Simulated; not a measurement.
# Band structure of puckered SnSe bilayer

Puckered SnSe bilayer, a = 4.268 Å and b = 4.247 Å in the plane. The plot shows bands computed with PBE (a plane-wave cutoff of 420 eV and 10 × 10 × 1 k-points). Zero is the top of the valence band.

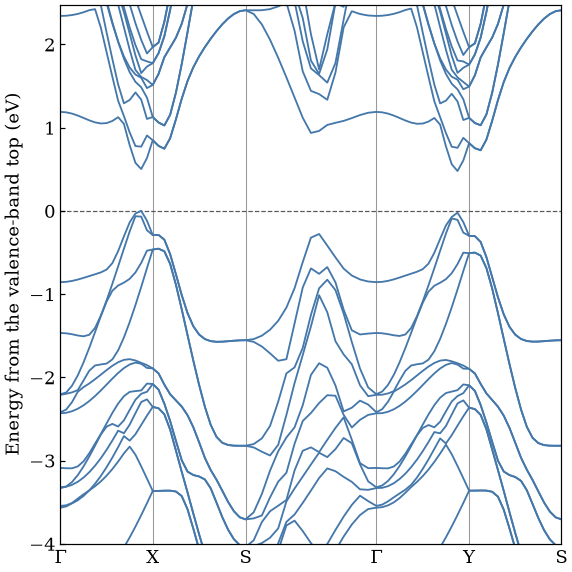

On the lines shown, the highest filled state is between X and Γ (about 12 % of the way from X), the lowest empty one between Y and Γ (about 12 % of the way from Y). The gap between them is 0.48 eV and indirect; the smallest vertical gap is 0.50 eV, between Y and Γ (about 12 % of the way from Y). Spin–orbit coupling is left out.

Measured cost: 4.6 min on 4 threads of Intel Xeon at 2.50GHz (Skylake/Cascade Lake), shared host (SCF, bands and DOS, PBE-D3(BJ), SnSe, 8 atoms, k-mesh 10×10×1, cutoff 420 eV).
